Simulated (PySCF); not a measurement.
## Electronic structure of C₇H₁₁FO in real space

The calculation's input:

```
{"job": {"kind": "nmr", "xc": "PBE0", "basis": "pcSseg-1"}, "charge": 0, "multiplicity": 1}
C      2.224242    -0.654319     0.636945
C      1.417109     0.102394    -0.386545
C      0.829039     1.441805    -0.054807
C     -0.071822     0.256439    -0.263446
C     -0.995260     0.182289    -1.469730
O     -2.295395     0.335126    -0.939783
C     -2.325722    -0.361143     0.285171
C     -0.901099    -0.313752     0.872602
F     -0.506247    -1.595061     1.214044
H      2.151503    -1.725960     0.463551
H      1.869701    -0.448465     1.643170
H      3.271498    -0.363291     0.571101
H      1.777648    -0.027045    -1.401509
H      0.830021     2.218025    -0.804947
H      0.951630     1.809641     0.953438
H     -0.896824    -0.794290    -1.970493
H     -0.832795     0.979023    -2.195695
H     -2.596016    -1.415109     0.128514
H     -3.074029     0.113033     0.920505
H     -0.832329     0.271339     1.794878
```

Run with:

```sh
OMP_NUM_THREADS=1 python probes_run.py task.json out
```

Geometry: GFN2-xTB.

Level of theory: PBE0/pcSseg-1, SCF density, gas phase, non-relativistic (PySCF 2.14.0).

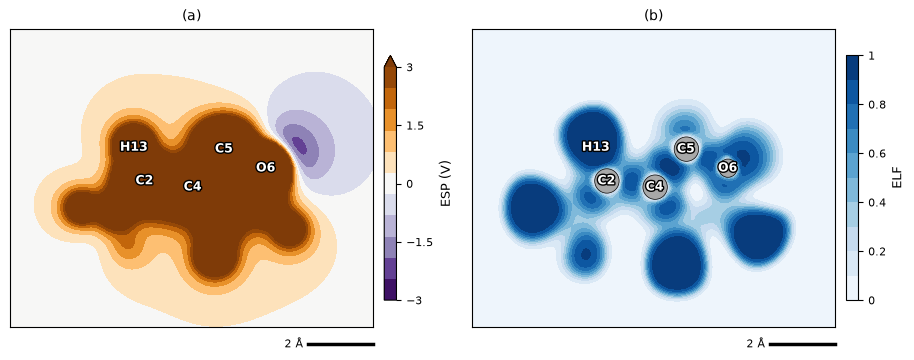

Figure 1. (a) electrostatic potential; (b) electron localisation function on the plane of atoms C4, C5 and O6. Grey discs cover the atomic cores in the ELF map.

**What does the map show?**

- The section cuts through C, O and H sites.
- C–O (1.41 Å): the ELF peaks at about 0.90 between the atoms: a polar covalent bond.
- C–C (1.50 Å): the ELF peaks at about 0.90 between the atoms (a shared electron pair).
- C–H (1.08 Å): the ELF climbs to about 1 towards the hydrogen, as it does in any bond to H (an ordinary covalent bond to hydrogen).
- C–C (1.52 Å): the ELF peaks at about 0.95 between the atoms; localised, covalent bonding.
- The ELF also peaks beside O6, away from the bonds: lone-pair regions.
- In this plane, outside the dense part of the molecule, the potential is most negative (−2.1 V) near O6.

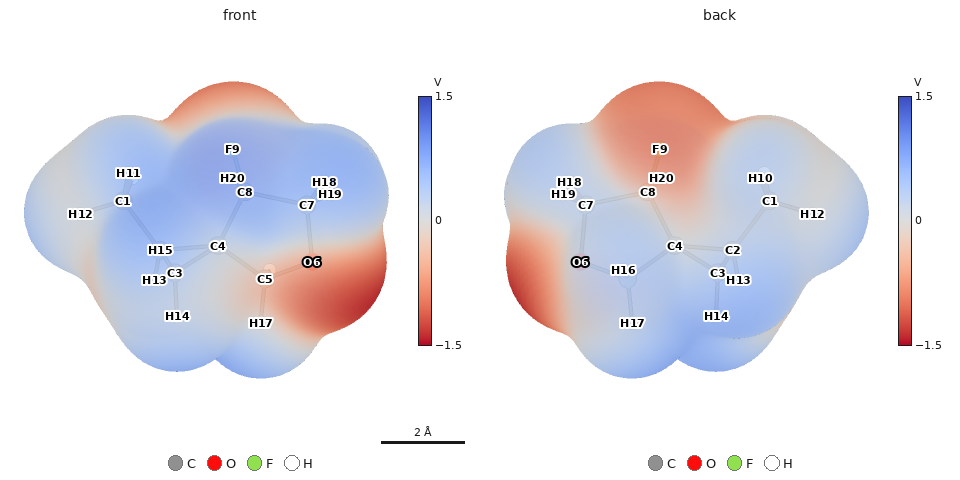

Figure 2. The molecular electrostatic potential painted on the density surface at 0.001 e/bohr³, seen from the front and from behind; red is negative and blue positive.

**Which sites attract a positive test charge, and which a negative one?**

A positive charge is drawn to the negative regions and a negative charge to the positive ones. The most negative region (about −1.4 V, or −32 kcal/mol for a unit charge) lies over O6, the most positive (about +0.7 V, or +16 kcal/mol for a unit charge) over H15 and H20. O6 is a likely acceptor of a hydrogen bond.

**What dipole moment does the calculation give?**

Its dipole moment is 1.34 D.

Cost: the PBE0/pcSseg-1 NMR shielding run behind this (20 atoms in its input) took 85 s on one thread of Arm Neoverse N1, with a peak memory of 1 GiB. The host was shared with other jobs.
